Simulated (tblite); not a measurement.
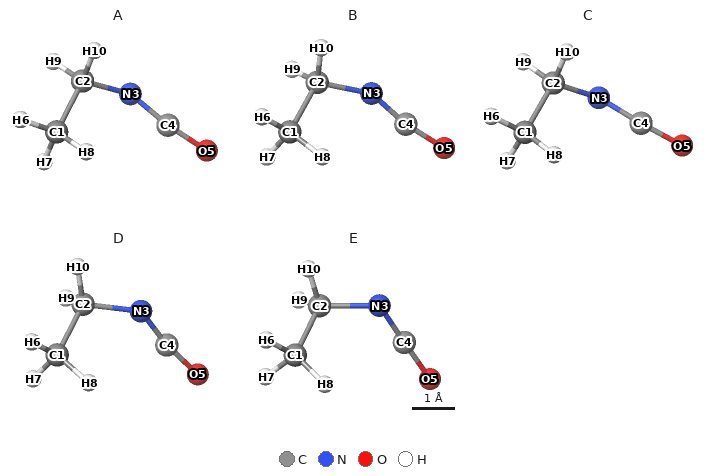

5 geometries from one relaxation of C$_{3}$H$_{5}$NO, in shuffled order. A ball-and-stick model, seen at a tilt.

These are results of GFN2-xTB geometry optimisation, gas phase (tblite), not measurements. 

**Put them in the order of the run, from the start to the converged end.**

E, D, B, C, A. They are steps 0, 8, 20, 31, 66, at +27.6 kcal/mol, +4.68 kcal/mol, +1.54 kcal/mol, +0.62 kcal/mol relative to the last. After 66 geometry steps the energy has fallen by 27.6 kcal/mol. N3 moves most after the best rigid fit: 0.77 Å. Largest moves by element: N 0.77 Å, H 0.56 Å, O 0.40 Å, C 0.18 Å. Some distances before and after: C4–O5 1.259 → 1.160 Å, N3–C4 1.262 → 1.186 Å, C1–H6 1.139 → 1.087 Å, C1–H7 1.128 → 1.088 Å. Bond angles that change, for instance: C2–N3–C4 120.2° → 145.6°, N3–C4–O5 179.1° → 169.5°, N3–C2–H9 114.3° → 106.7°. Among other motions, groups turn about C2–N3 by about 85°, C1–C2 by about 50°. Cost: 0.21 s on 1 thread of Arm Neoverse V1, with other jobs on the host.
